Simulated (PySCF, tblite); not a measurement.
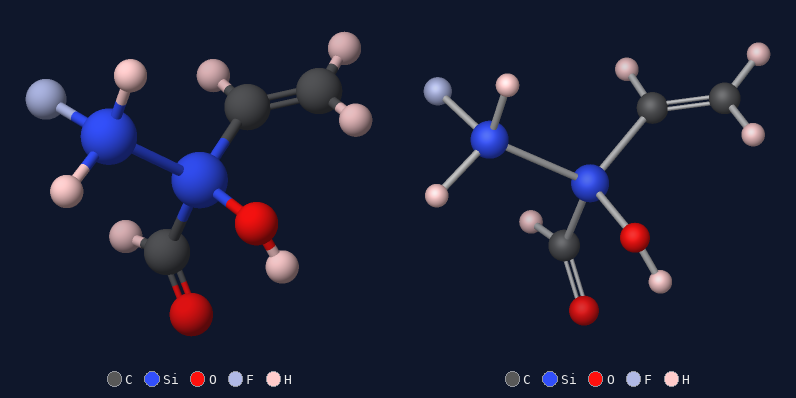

The same structure drawn twice, from different directions.

The computed structure is the end point of a GFN2-xTB optimisation. A GFN2-xTB frequency run at this geometry shows a minimum.

What does the picture show?

It has 15 atoms: 3 carbon, 7 hydrogen, 1 fluorine, 2 oxygen and 2 silicon (C₃H₇FO₂Si₂). Its SMILES string is `C=C[Si@](O)(C=O)[SiH2]F`. It has no ring. Among its groups: alkene, Si–H bond, Si–O bond. This geometry has C1 symmetry. Coordination: 3 C trigonal planar; 2 Si tetrahedral; 1 O bent.

More results for the same structure follow; atom numbers are the same in all pictures, views and colours differ.

## Dipole moment

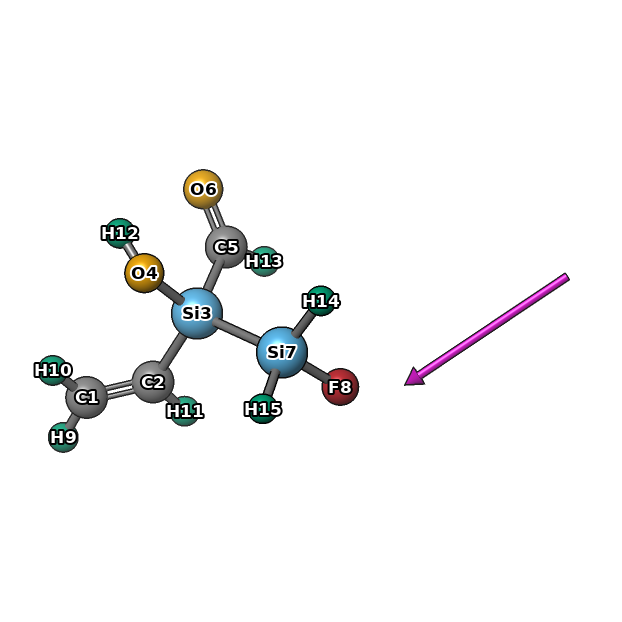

The arrow beside the molecule shows the direction of the dipole moment, from the negative to the positive end (its length means nothing). A GFN2-xTB frequency run at this geometry shows a minimum. Method: PBE0/pcSseg-1, gas phase (PySCF 2.14.0).

Question: How large is the dipole moment?

Answer: 1.75 D; it points from the side of H14 to the side of H9 (the outermost atoms at the two ends).

## Charges

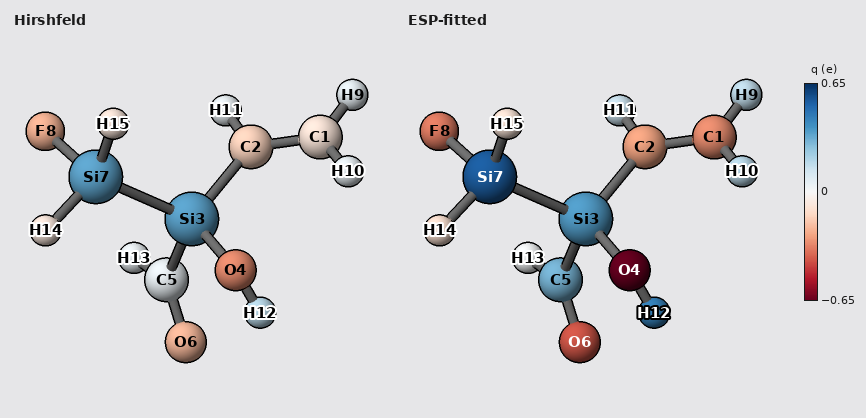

Atomic charges of one calculation by 2 schemes, on one colour scale. A GFN2-xTB frequency run at this geometry shows a minimum. Level of theory: PBE0/pcSseg-1 (PySCF 2.14.0).

Question: Which scheme gives the most polar picture (largest mean size of the charges)?

Answer: The ESP-fitted charges are the largest in size here.

Question: On which atom do the schemes disagree most?

Answer: On O4 (from −0.65 to −0.30 e).

List the charges (e), one line for each set of equivalent atoms.

```json
{"atom": "C1", "Hirshfeld": "−0.08", "ESP-fitted": "−0.30"}
{"atom": "C2", "Hirshfeld": "−0.15", "ESP-fitted": "−0.26"}
{"atom": "Si3", "Hirshfeld": "0.35", "ESP-fitted": "0.36"}
{"atom": "O4", "Hirshfeld": "−0.30", "ESP-fitted": "−0.65"}
{"atom": "C5", "Hirshfeld": "0.04", "ESP-fitted": "0.30"}
{"atom": "O6", "Hirshfeld": "−0.21", "ESP-fitted": "−0.41"}
{"atom": "Si7", "Hirshfeld": "0.34", "ESP-fitted": "0.54"}
{"atom": "F8", "Hirshfeld": "−0.22", "ESP-fitted": "−0.33"}
{"atom": "H9", "Hirshfeld": "0.05", "ESP-fitted": "0.16"}
{"atom": "H10", "Hirshfeld": "0.05", "ESP-fitted": "0.18"}
{"atom": "H11", "Hirshfeld": "0.04", "ESP-fitted": "0.14"}
{"atom": "H12", "Hirshfeld": "0.18", "ESP-fitted": "0.44"}
{"atom": "H13", "Hirshfeld": "0.04", "ESP-fitted": "0.01"}
{"atom": "H14", "Hirshfeld": "−0.07", "ESP-fitted": "−0.10"}
{"atom": "H15", "Hirshfeld": "−0.07", "ESP-fitted": "−0.08"}
```

## NMR shielding

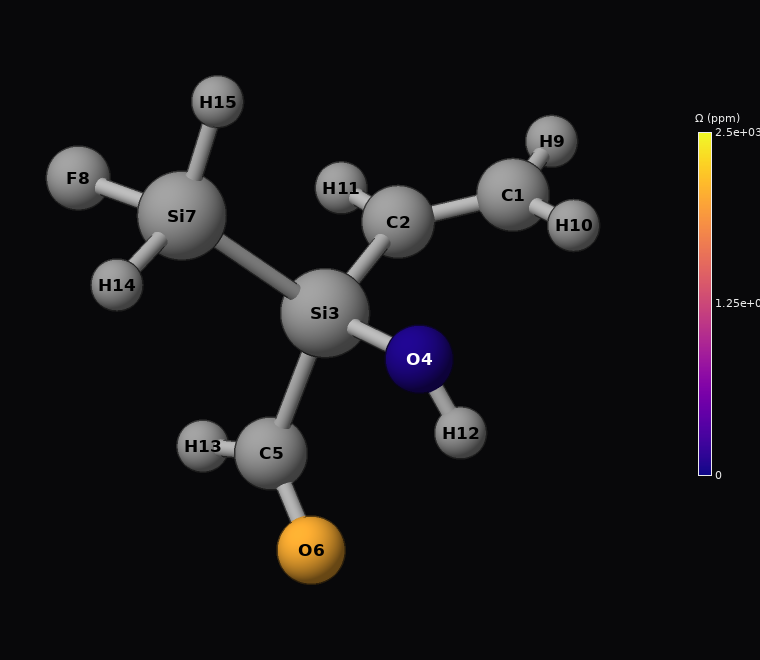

The O atoms are coloured by the span of their shielding tensor. A GFN2-xTB frequency run at this geometry shows a minimum. Properties computed with GIAO PBE0/pcSseg-1 NMR shielding, non-relativistic, gas phase (PySCF 2.14.0). Principal shieldings σ11 ≤ σ22 ≤ σ33, span Ω = σ33 − σ11, skew κ = 3(σiso − σ22)/Ω.

Question: Which O atom has the most anisotropic shielding?

Answer: O6, with a span of 2042 ppm.

Give the shielding tensors of the O atoms.

```tsv
atom	σ11	σ22	σ33	σiso	Ω	κ
O4	293.4	349.6	368.4	337.2	75.0	−0.50
O6	−1613.0	−538.1	428.8	−574.1	2041.8	−0.05
```

Shieldings and span in ppm.

The geometry is semi-empirical. Around Si such bond lengths and angles can be off by a tenth of an ångström or more and by several degrees, and values that hang on the shape move with them.

Wall time with 15 atoms in the input: PBE0/pcSseg-1 NMR shielding in PySCF, 47 s, on one thread of Arm Neoverse N1. The hosts were shared with other jobs, which can slow a run.
